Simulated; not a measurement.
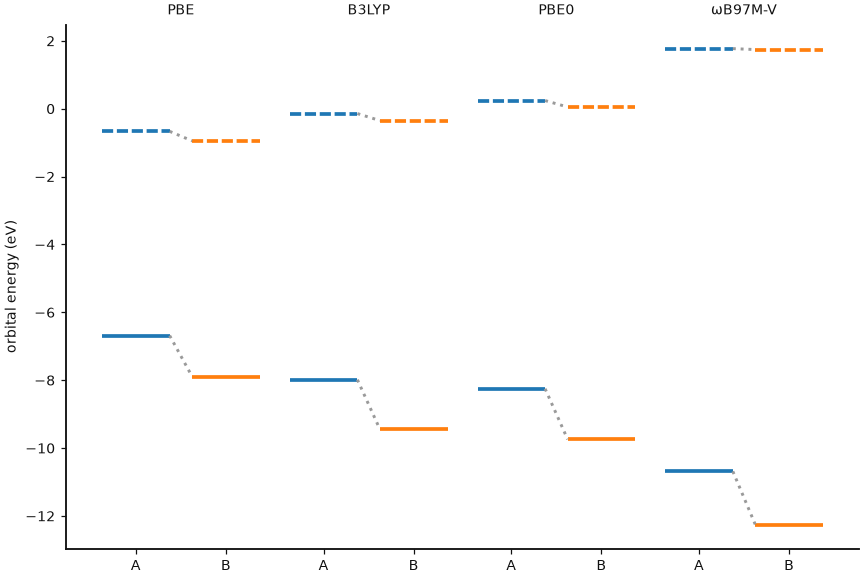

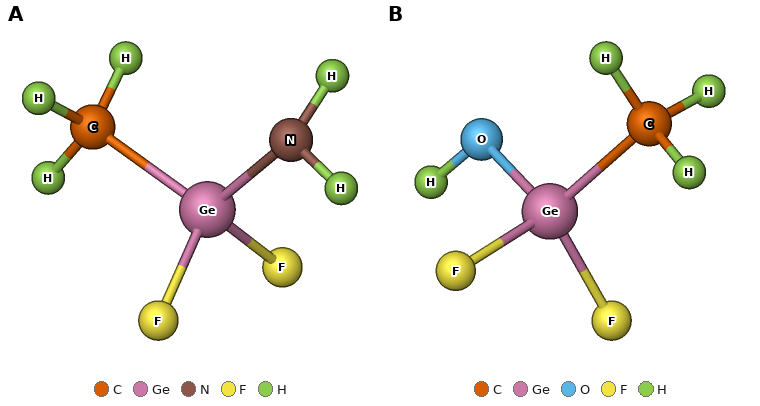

One change: A, CH₅F₂GeN (SMILES [CH3][Ge]([NH2])([F])[F]), becomes B, CH₄F₂GeO (SMILES [CH3][Ge]([OH])([F])[F]). NH₂ on Ge is replaced by OH. HOMO (solid) and LUMO (dashed) computed in def2-TZVPP at PBE0-D4/def2-TZVP geometries, both minima by their frequencies, gas phase. Empty levels above zero depend strongly on the basis.

What does the change do to HOMO and LUMO?

PBE: the HOMO falls by 1.21 eV, the LUMO falls by 0.28 eV, and the separation goes from 6.02 to 6.95 eV. B3LYP: the HOMO falls by 1.46 eV, the LUMO falls by 0.21 eV, and the separation goes from 7.84 to 9.10 eV. PBE0: the HOMO falls by 1.49 eV, the LUMO falls by 0.19 eV, and the separation goes from 8.49 to 9.79 eV. ωB97M-V: the HOMO falls by 1.57 eV, the LUMO falls by 0.03 eV, and the separation goes from 12.46 to 14.00 eV.

Do the functionals agree on the effect?

They agree on the direction for both levels; the HOMO shift lies between −1.57 and −1.21 eV and the LUMO shift between −0.28 and −0.03 eV, while the separations themselves differ by up to 7.1 eV between functionals.
